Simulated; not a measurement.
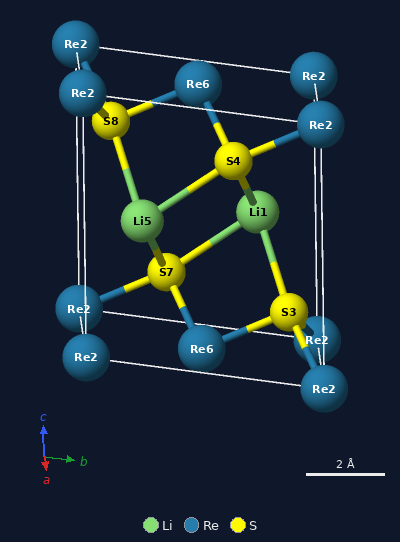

*The input geometry (ball-and-stick view of the reduced cell, seen at an oblique angle; atoms are numbered from 1 in the order of the input). An atom can appear more than once, as a periodic image.*

**Single-point calculation of LiReS$_{2}$**

- system: LiReS$_{2}$ (R-3m, 8 atoms in the cell)
- method: DFT LDA+U, spin-orbit coupling, plane waves, PAW, Ueff = 4 eV on Re atom 2 d; Ueff = 4 eV on Re atom 6 d

The structure was built on a prototype by a generator; it need not be a known phase. The run did not end well. It belongs to a series of runs on one base structure; here: canted directions held. Figures and captions count atoms from 1; the log counts them from 0 in places.

### The program's output
```
Warning: output.stress: scf.convergence.dr2_threshold = 1e-7 eV (the SCF's general default) is looser than the 8e-10 eV advised for a printed stress (1e-10 eV for each atom of the cell: 8). What an SCF threshold leaves in a stress goes as its square root, and in the free energy as the threshold itself, and one threshold admits the most on a small cell: of the crystals measured, under no hybrid functional and no lock of the moments, on runs that ended without the residual-converged pass, on stresses that held no estimate of that error, the worst erred by over 100 MPa in a component at 1e-7 eV an atom and by under 5 at 1e-10. Set scf.convergence.dr2_threshold to 8e-10 eV or tighter. The threshold is an SCF's pass mark: one that does not reach it within its budget of iterations ends unconverged, or closes short of it on a stop that the run arms, and scf.convergence.dr2_threshold's page says what that costs each kind of run
Warning: output.stress: the lock of the moments that magnetization.spin_locking holds to the close lets an SCF meet its threshold on dr2 anywhere within the lock's freeze window, and the stress can move with the moments there: no threshold on dr2 bounds that. The window is the square root of the freeze energy over magnetization.spin_locking.lambda. Set magnetization.spin_locking.freeze_energy_tol to 1e-7 of magnetization.spin_locking.lambda or tighter (1e-7 eV at magnetization.spin_locking.lambda's default), and hold the SCF's own gates tight with it: the threshold on dr2 and, on a non-collinear run, whose gate on the magnetisation can be let go, scf.convergence.magnetization_residual_energy_tol, under 2e-7 eV over the cell's volume in cubic angstroms (a run under these bars is not thereby shown to hold its stress)
basis.fft_grid_basis auto: the FFT boxes are laid along the combinations [[1, -1, 0], [0, 1, 0], [-1, -1, 1]] of the cell's own vectors, 3.573, 6.806 and 6.189 Å long. The dense box has 24×48×45 points. Along the cell's own vectors, as sized, it would have 48×48×96, 4.27 times as many. basis.fft_grid_basis: typed keeps the cell's own vectors: state it where this run's energies or levels are differenced outside the engine with another run's, or held beside a run that keeps those vectors. Those combinations have planes normal to reciprocal vector 3, as the cell's own vectors have. Each planar average written beside output.write_density, output.write_potential has a row for each plane of the box: 45. The volumetric files lie along those combinations, not along the cell's own vectors: a cube or XSF file states them, and fields.json those of NumPy files.
Li: projections on atomic orbitals take those of the free atom 1s2 2s1, of charge +0.00 (hamiltonian.pseudopotentials.projection_atoms); the dataset's partial waves leave at most 7.1e-14 of an orbital's norm unspanned inside its sphere
Re: projections on atomic orbitals take those of the free atom [Kr 4d10 4f14] 5s2 5p6 5d5 6s2, of charge +0.00 (hamiltonian.pseudopotentials.projection_atoms); the dataset's partial waves leave at most 2.6e-6 of an orbital's norm unspanned inside its sphere
S: projections on atomic orbitals take those of the free atom [Ne] 3s2 3p4, of charge +0.00 (hamiltonian.pseudopotentials.projection_atoms); the dataset's partial waves leave at most 1.5e-11 of an orbital's norm unspanned inside its sphere
Engine: dft, aarch64-unknown-linux-gnu
Pseudopotentials: kind: paw_fr
Pseudopotential: Li, paw_fr, valence charge 3, recommended cutoff 420 eV (normal), Li.paw#standard-fr
Pseudopotential: Re, paw_fr, valence charge 15, recommended cutoff 420 eV (normal), Re.paw#standard-fr
Pseudopotential: S, paw_fr, valence charge 6, recommended cutoff 420 eV (normal), S.paw#standard-fr
Functional definition: SPW92
  exchange = slater_x
  correlation = pw_c
Crystal: 8 atoms, lattice volume = 143.432 Å³
Basis set: ecut = 420 eV, 2801 PW (Γ), FFT grids on a1−a2, a2, −a1−a2+a3
Bands: 76, of which v1, the nominal top of the filled ones, is band 60 counted from 1 (59 counted from 0)
Symmetry: 2 space group operations
Magnetic group: BNS 2.4 (UNI 4), of the structure as read, at distance tolerance 5.2e-5 Å
k-points: 56 of 108
Projection manifold: j_resolved (fully-relativistic pseudo-atomic orbitals)
Non-local potential: Li, projectors of the file, l = 0: 3, l = 1: 4, l = 2: 2
Non-local potential: Re, projectors of the file, l = 0: 3, l = 1: 4, l = 2: 4, l = 3: 2
Non-local potential: S, projectors of the file, l = 0: 2, l = 1: 4, l = 2: 4
PAW form: soft (Blöchl's): semilocal exchange-correlation on the pseudo side does not see the compensation charge
PAW frozen core: Re, regenerated for the run's functional, and the local potential with it (the file was generated under x = pbe(κ = 0.804, μ = 0.2195149727645171), c = pbe(β = 0.06672455060314922))
PAW frozen core: S, regenerated for the run's functional, and the local potential with it (the file was generated under x = pbe(κ = 0.804, μ = 0.2195149727645171), c = pbe(β = 0.06672455060314922))
PAW one-centre angular grid: Li, 110 points (default); XC on 64 Gauss nodes
PAW one-centre angular grid: Re, 590 points (default); XC on 64 Gauss nodes
PAW one-centre angular grid: S, 110 points (default); XC on 64 Gauss nodes
Initial density: superposition of atomic densities (chi_scale 0.1, normalization cell, long waves kept (reshape's long-wave potential 0.07 eV rms))
Starting moments: Σ|m| = 8 μB on 2 of 8 sites
Initial wavefunctions: pseudopotential atomic-orbital guess
Functional: x = slater, c = lda
iter 1 solved again at ethr=1.27e-3 eV; its pass at ethr=3.10e-3 eV (dr2=7.63e-1 eV) is discarded
SCF iter   1: F=-25140.098825 eV  HF=-25139.587284 eV  |F-HF|=5.12e-1  |Δ(HF+E_count)|=         —  Δρ=1.09e-1  dr2=7.64e-1  dr2_m=4.51e0  ethr=1.27e-3  |M|=5.56e0 ∫|m|=5.92e0 μB  |m|>n=0.0e0 m-floor=0.0e0 τ_xc=6.0e-17  β_m=0.30  ⟨swp⟩=1.9  Hψ=25215  notcnv=0
preconditioner: auto → Kerker (q_TF=auto, 2.359 Å⁻¹)  [metal: Δε(μ)=0.023 eV  Ē_g=8.699 eV  σ=0.050 eV  W_gap=0.26  n_scr=34 (ndim 8)  ℏωp=19.6 eV  f_vac=0.000  D(μ)=3.22/eV (n_scr^D=14)]
spin=Noncollinear: Kerker preconditioning applied to the charge; magnetization (m_x, m_y, m_z) channels mix plain (no charge-response kernel on spin).
SCF iter   2: F=-25140.198550 eV  HF=-25139.920626 eV  |F-HF|=2.78e-1  |Δ(HF+E_count)|=   3.33e-1  Δρ=7.90e-2  dr2=4.23e-1  dr2_m=2.35e0  ethr=1.27e-3  |M|=5.45e0 ∫|m|=5.84e0 μB  |m|>n=0.0e0 m-floor=0.0e0 τ_xc=5.9e-17  β_m=0.65  ⟨swp⟩=2.0  Hψ=4658  notcnv=0
SCF iter   3: F=-25140.303624 eV  HF=-25140.305808 eV  |F-HF|=2.18e-3  |Δ(HF+E_count)|=   3.85e-1  Δρ=3.21e-3  dr2=1.39e-2  dr2_m=2.18e-3  ethr=7.05e-4  |M|=5.14e0 ∫|m|=5.60e0 μB  |m|>n=0.0e0 m-floor=0.0e0 τ_xc=5.8e-17  β_m=0.82  ⟨swp⟩=3.2  Hψ=9503  notcnv=0  defer=13
SCF iter   4: F=-25140.305612 eV  HF=-25140.305952 eV  |F-HF|=3.40e-4  |Δ(HF+E_count)|=   1.44e-4  Δρ=1.21e-3  dr2=2.75e-3  dr2_m=2.04e-4  ethr=2.31e-5  |M|=5.11e0 ∫|m|=5.57e0 μB  |m|>n=0.0e0 m-floor=0.0e0 τ_xc=5.6e-17  β_m=0.91  ⟨swp⟩=2.5  Hψ=7330  notcnv=0  defer=31
SCF iter   5: F=-25140.305736 eV  HF=-25140.305919 eV  |F-HF|=1.83e-4  |Δ(HF+E_count)|=   3.26e-5  Δρ=4.23e-4  dr2=4.07e-4  dr2_m=3.50e-5  ethr=4.58e-6  |M|=5.10e0 ∫|m|=5.56e0 μB  |m|>n=0.0e0 m-floor=0.0e0 τ_xc=5.6e-17  β_m=0.88  ⟨swp⟩=2.0  Hψ=5687  notcnv=0  defer=31
SCF iter   6: F=-25140.305975 eV  HF=-25140.305989 eV  |F-HF|=1.48e-5  |Δ(HF+E_count)|=   7.00e-5  Δρ=1.31e-4  dr2=4.51e-5  dr2_m=6.20e-6  ethr=6.79e-7  |M|=5.10e0 ∫|m|=5.56e0 μB  |m|>n=0.0e0 m-floor=0.0e0 τ_xc=5.6e-17  β_m=0.92  ⟨swp⟩=2.0  Hψ=5815  notcnv=0  defer=31
SCF iter   7: F=-25140.305917 eV  HF=-25140.305934 eV  |F-HF|=1.66e-5  |Δ(HF+E_count)|=   5.56e-5  Δρ=7.67e-5  dr2=2.18e-5  dr2_m=1.82e-6  ethr=7.51e-8  |M|=5.10e0 ∫|m|=5.56e0 μB  |m|>n=0.0e0 m-floor=0.0e0 τ_xc=5.6e-17  β_m=0.83  ⟨swp⟩=2.0  Hψ=5728  notcnv=0  defer=32
SCF iter   8: F=-25140.305943 eV  HF=-25140.305944 eV  |F-HF|=1.24e-6  |Δ(HF+E_count)|=   1.01e-5  Δρ=2.17e-5  dr2=2.25e-6  dr2_m=1.29e-7  ethr=3.64e-8  |M|=5.10e0 ∫|m|=5.56e0 μB  |m|>n=0.0e0 m-floor=0.0e0 τ_xc=5.7e-17  β_m=0.91  ⟨swp⟩=2.0  Hψ=4956  notcnv=0  defer=34
SCF iter   9: F=-25140.305954 eV  HF=-25140.305955 eV  |F-HF|=3.55e-7  |Δ(HF+E_count)|=   1.07e-5  Δρ=1.52e-5  dr2=5.85e-7  dr2_m=1.50e-7  ethr=3.75e-9  |M|=5.10e0 ∫|m|=5.56e0 μB  |m|>n=0.0e0 m-floor=0.0e0 τ_xc=5.4e-17  β_m=0.91  ⟨swp⟩=2.0  Hψ=5443  notcnv=0  defer=34
Mixer restart at iter 9: flushing history
SCF iter  10: F=-25142.994724 eV  HF=-25140.306602 eV  |F-HF|=2.69e0  |Δ(HF+E_count)|=         —  Δρ=2.10e-5  dr2=1.66e-6  dr2_m=6.54e-8  ethr=9.75e-10  |M|=5.10e0 ∫|m|=5.56e0 μB  |m|>n=0.0e0 m-floor=0.0e0 τ_xc=5.6e-17  β_m=0.91  ⟨swp⟩=2.0  Hψ=5881  notcnv=0  defer=34
SCF iter  11: F=-25143.692177 eV  HF=-25143.857089 eV  |F-HF|=1.65e-1  |Δ(HF+E_count)|=    3.55e0  Δρ=1.97e-2  dr2=8.39e-1  dr2_m=1.50e-1  ethr=9.75e-10  |M|=3.99e0 ∫|m|=4.49e0 μB  |m|>n=0.0e0 m-floor=0.0e0 τ_xc=3.6e-17  β_m=0.09  ⟨swp⟩=6.6  Hψ=20094  notcnv=0  defer=173
SCF iter  12: F=-25143.818356 eV  HF=-25143.916796 eV  |F-HF|=9.84e-2  |Δ(HF+E_count)|=   5.97e-2  Δρ=1.88e-2  dr2=6.88e-1  dr2_m=1.36e-1  ethr=9.75e-10  |M|=3.98e0 ∫|m|=4.46e0 μB  |m|>n=0.0e0 m-floor=0.0e0 τ_xc=3.6e-17  β_m=0.11  ⟨swp⟩=5.0  Hψ=14395  notcnv=0  defer=367
SCF iter  13: F=-25144.046741 eV  HF=-25143.946243 eV  |F-HF|=1.00e-1  |Δ(HF+E_count)|=   2.94e-2  Δρ=1.58e-2  dr2=4.40e-1  dr2_m=9.65e-2  ethr=9.75e-10  |M|=3.95e0 ∫|m|=4.42e0 μB  |m|>n=0.0e0 m-floor=0.0e0 τ_xc=3.5e-17  β_m=0.12  ⟨swp⟩=5.4  Hψ=15413  notcnv=0  defer=369
SCF iter  14: F=-25144.321888 eV  HF=-25143.993116 eV  |F-HF|=3.29e-1  |Δ(HF+E_count)|=   4.69e-2  Δρ=1.25e-2  dr2=1.22e-1  dr2_m=6.03e-2  ethr=9.75e-10  |M|=3.92e0 ∫|m|=4.38e0 μB  |m|>n=0.0e0 m-floor=0.0e0 τ_xc=3.5e-17  β_m=0.34  ⟨swp⟩=5.7  Hψ=16935  notcnv=0  defer=421
SCF iter  15: F=-25144.662507 eV  HF=-25144.474019 eV  |F-HF|=1.88e-1  |Δ(HF+E_count)|=   4.81e-1  Δρ=7.50e-3  dr2=4.50e-2  dr2_m=2.16e-2  ethr=9.75e-10  |M|=3.78e0 ∫|m|=4.12e0 μB  |m|>n=0.0e0 m-floor=0.0e0 τ_xc=3.1e-17  β_m=0.91  ⟨swp⟩=5.9  Hψ=18959  notcnv=0  defer=527
SCF iter  16: F=-25144.966259 eV  HF=-25144.938710 eV  |F-HF|=2.75e-2  |Δ(HF+E_count)|=   4.65e-1  Δρ=4.07e-3  dr2=9.84e-3  dr2_m=6.64e-3  ethr=9.75e-10  |M|=3.56e0 ∫|m|=3.80e0 μB  |m|>n=0.0e0 m-floor=0.0e0 τ_xc=2.8e-17  β_m=0.95  ⟨swp⟩=6.1  Hψ=18582  notcnv=0  defer=534
SCF iter  17: F=-25145.005969 eV  HF=-25144.996966 eV  |F-HF|=9.00e-3  |Δ(HF+E_count)|=   5.83e-2  Δρ=2.09e-3  dr2=1.45e-3  dr2_m=1.85e-3  ethr=9.75e-10  |M|=3.41e0 ∫|m|=3.66e0 μB  |m|>n=0.0e0 m-floor=0.0e0 τ_xc=2.7e-17  β_m=0.98  ⟨swp⟩=5.0  Hψ=16116  notcnv=0  defer=534
Error: SIGTERM received: cancelled by the caller after 17 completed SCF iterations
```

This output came from the following input.

### Input file
```yaml
crystal:
  lattice:
    - [1.78658724, 1.03148663, 6.48599345]
    - [-1.78658724, 1.03148663, 6.48599345]
    - [0.0, -4.1259465, 12.9719869]
  atoms:
    - { symbol: Li, position: [0.5, 0.5, 0.25] }
    - { symbol: Re, position: [0.0, 0.0, 0.0], spin: 4.0, spin_axis: [0.0, 0.0, 1.0] }
    - { symbol: S, position: [0.2667, 0.2667, 0.13335] }
    - { symbol: S, position: [0.7333, 0.7333, 0.36665] }
    - { symbol: Li, position: [0.5, 0.5, 0.75] }
    - { symbol: Re, position: [0.0, 0.0, 0.5], spin: 4.0, spin_axis: [0.5, 0.0, 0.866025] }
    - { symbol: S, position: [0.2667, 0.2667, 0.63335] }
    - { symbol: S, position: [0.7333, 0.7333, 0.86665] }
basis:
  ecutwfc: 420
  ecutrho_ratio: 4
kpoints:
  mp_grid: { grid: [6, 6, 3] }
hamiltonian:
  xc: lda
  hubbard:
    sites:
      - { site: 1, l: d, u_eff: 4.0, starting_ns: [{ occupation_matrix: s1 }] }
      - { site: 5, l: d, u_eff: 4.0, starting_ns: [{ occupation_matrix: s5 }] }
    occupation_matrices:
      s1:
        spinor_matrix:
          - [[0.97, 0.0], [0.0, 0.0], [0.0, 0.0], [0.0, 0.0], [0.0, 0.0], [0.0, 0.0], [0.0, 0.0], [0.0, 0.0], [0.0, 0.0], [0.0, 0.0]]
          - [[0.0, 0.0], [0.28994, 0.0], [0.0, 0.0], [0.0, 0.0], [0.42846, 0.0], [0.0, 0.0], [0.0, 0.0], [0.0, 0.0], [0.0, 0.0], [0.0, 0.0]]
          - [[0.0, 0.0], [0.0, 0.0], [0.97, 0.0], [0.0, 0.0], [0.0, 0.0], [0.0, 0.0], [0.0, 0.0], [0.0, 0.0], [0.0, 0.0], [0.0, 0.0]]
          - [[0.0, 0.0], [0.0, 0.0], [0.0, 0.0], [0.97, 0.0], [0.0, 0.0], [0.0, 0.0], [0.0, 0.0], [0.0, 0.0], [0.0, 0.0], [0.0, 0.0]]
          - [[0.0, 0.0], [0.42846, 0.0], [0.0, 0.0], [0.0, 0.0], [0.70006, 0.0], [0.0, 0.0], [0.0, 0.0], [0.0, 0.0], [0.0, 0.0], [0.0, 0.0]]
          - [[0.0, 0.0], [0.0, 0.0], [0.0, 0.0], [0.0, 0.0], [0.0, 0.0], [0.02, 0.0], [0.0, 0.0], [0.0, 0.0], [0.0, 0.0], [0.0, 0.0]]
          - [[0.0, 0.0], [0.0, 0.0], [0.0, 0.0], [0.0, 0.0], [0.0, 0.0], [0.0, 0.0], [0.02, 0.0], [0.0, 0.0], [0.0, 0.0], [0.0, 0.0]]
          - [[0.0, 0.0], [0.0, 0.0], [0.0, 0.0], [0.0, 0.0], [0.0, 0.0], [0.0, 0.0], [0.0, 0.0], [0.02, 0.0], [0.0, 0.0], [0.0, 0.0]]
          - [[0.0, 0.0], [0.0, 0.0], [0.0, 0.0], [0.0, 0.0], [0.0, 0.0], [0.0, 0.0], [0.0, 0.0], [0.0, 0.0], [0.02, 0.0], [0.0, 0.0]]
          - [[0.0, 0.0], [0.0, 0.0], [0.0, 0.0], [0.0, 0.0], [0.0, 0.0], [0.0, 0.0], [0.0, 0.0], [0.0, 0.0], [0.0, 0.0], [0.02, 0.0]]
      s5:
        spinor_matrix:
          - [[0.90636, 0.0], [0.0, 0.0], [0.0, 0.0], [0.0, 0.0], [0.0, 0.0], [0.2375, 0.0], [0.0, 0.0], [0.0, 0.0], [0.0, 0.0], [0.0, 0.0]]
          - [[0.0, 0.0], [0.27185, 0.0], [0.0, 0.0], [0.0, 0.0], [0.39975, 0.0], [0.0, 0.0], [0.06748, 0.0], [0.0, 0.0], [0.0, 0.0], [0.10711, 0.0]]
          - [[0.0, 0.0], [0.0, 0.0], [0.90636, 0.0], [0.0, 0.0], [0.0, 0.0], [0.0, 0.0], [0.0, 0.0], [0.2375, 0.0], [0.0, 0.0], [0.0, 0.0]]
          - [[0.0, 0.0], [0.0, 0.0], [0.0, 0.0], [0.90636, 0.0], [0.0, 0.0], [0.0, 0.0], [0.0, 0.0], [0.0, 0.0], [0.2375, 0.0], [0.0, 0.0]]
          - [[0.0, 0.0], [0.39975, 0.0], [0.0, 0.0], [0.0, 0.0], [0.65451, 0.0], [0.0, 0.0], [0.10711, 0.0], [0.0, 0.0], [0.0, 0.0], [0.17002, 0.0]]
          - [[0.2375, 0.0], [0.0, 0.0], [0.0, 0.0], [0.0, 0.0], [0.0, 0.0], [0.08364, 0.0], [0.0, 0.0], [0.0, 0.0], [0.0, 0.0], [0.0, 0.0]]
          - [[0.0, 0.0], [0.06748, 0.0], [0.0, 0.0], [0.0, 0.0], [0.10711, 0.0], [0.0, 0.0], [0.03808, 0.0], [0.0, 0.0], [0.0, 0.0], [0.0287, 0.0]]
          - [[0.0, 0.0], [0.0, 0.0], [0.2375, 0.0], [0.0, 0.0], [0.0, 0.0], [0.0, 0.0], [0.0, 0.0], [0.08364, 0.0], [0.0, 0.0], [0.0, 0.0]]
          - [[0.0, 0.0], [0.0, 0.0], [0.0, 0.0], [0.2375, 0.0], [0.0, 0.0], [0.0, 0.0], [0.0, 0.0], [0.0, 0.0], [0.08364, 0.0], [0.0, 0.0]]
          - [[0.0, 0.0], [0.10711, 0.0], [0.0, 0.0], [0.0, 0.0], [0.17002, 0.0], [0.0, 0.0], [0.0287, 0.0], [0.0, 0.0], [0.0, 0.0], [0.06556, 0.0]]
    ns_hold: { iters: 8 }
scf:
  occupations: { method: gaussian, width: 0.05 }
  lower_state_search: "off"
  max_iter: 150
output:
  forces: true
  stress: true
  eigenvalues: true
  populations: true
  hubbard: { sites: [{ site: 1, l: d }, { site: 5, l: d }] }
  write_density: true
  write_potential: true
  elf: true
  volumetric_format: npy
magnetization:
  noncollinear: true
  spin_orbit: true
  spin_locking: { lock_directions: true }
```

Launch command:
```bash
dft run input.yaml --threads 4 --pin off --max-ram 6144MiB --backend cpu --events-out ev --progress --plain --runs-dir out
```

### Outcome

| quantity | value |
| --- | --- |
| outcome | stopped at the time limit |
| space group (tolerance 0.01 Å) | R-3m (166) |
| hardware | 4 threads of Arm Neoverse N1, 16 GiB of memory available, shared host |
| wall time | 3.7 min (CPU time 15 min) |
| peak memory | 2.1 GiB |

### Diagnosis

The run was cut off by its time limit, so the output is incomplete. Notes on the run: the SCF threshold is looser than advised for the printed stress.
